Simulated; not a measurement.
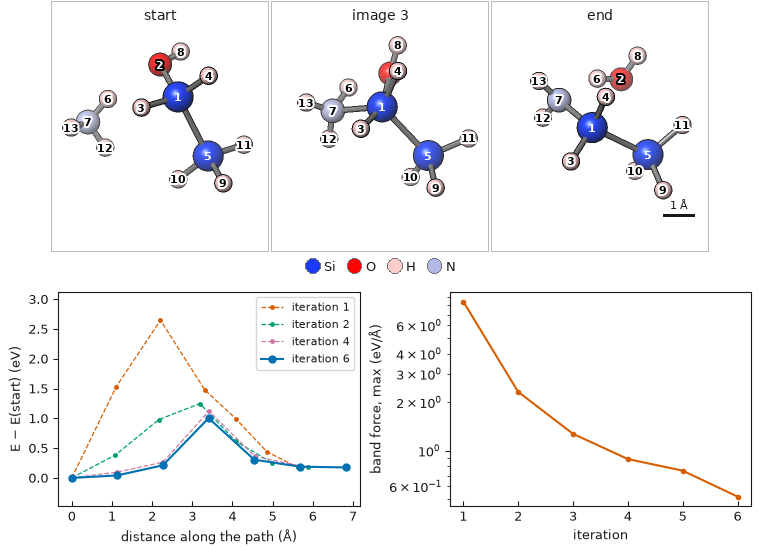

A search for the minimum-energy path of Si$_{2}$NH$_{9}$O, made up at the start of Si2H6O and NH₃ by the nudged elastic band. Images are numbered from 0 (start) to 6 (end). The plot follows the band through its iterations. A ball-and-stick model, seen at a tilt.

All numbers below come from an electronic-structure code, RKS PBE-D4/def2-mTZVP. Set-up: 5 movable images; climbing image; force threshold 0.05 eV/Å; iteration limit 6; starting path through a guess of the saddle point.

### Did the band converge, and can the barrier be trusted?

The result isn't final. The band hadn't converged when the run stopped after 6 iterations. The largest component of the band force went from 8.5 to 0.52 eV/Å. The barrier read from it is provisional: over the last two iterations the highest image moved from 1.12 eV to 1.00 eV. The iteration limit was low. The first iteration put the highest image at 2.65 eV. The energy climbs by 1.00 eV to image 3 and then falls by 0.83 eV, so the end point sits at +0.18 eV.

Limits of the set-up: the start holds two separate molecules, 2.3 Å apart at their closest, whose relative position is a soft coordinate.

Timing: the PBE-D4/def2-mTZVP path search behind this (13 atoms in its input) lasted 60 s of wall time on 4 threads of Arm Neoverse N1, with a peak memory of 0.16 GiB. Command: `dft run input.yaml --threads 4 --pin off --max-ram 5120MiB --backend cpu --events-out ev --progress --plain --runs-dir out`. The host was shared, and the program was a development build.
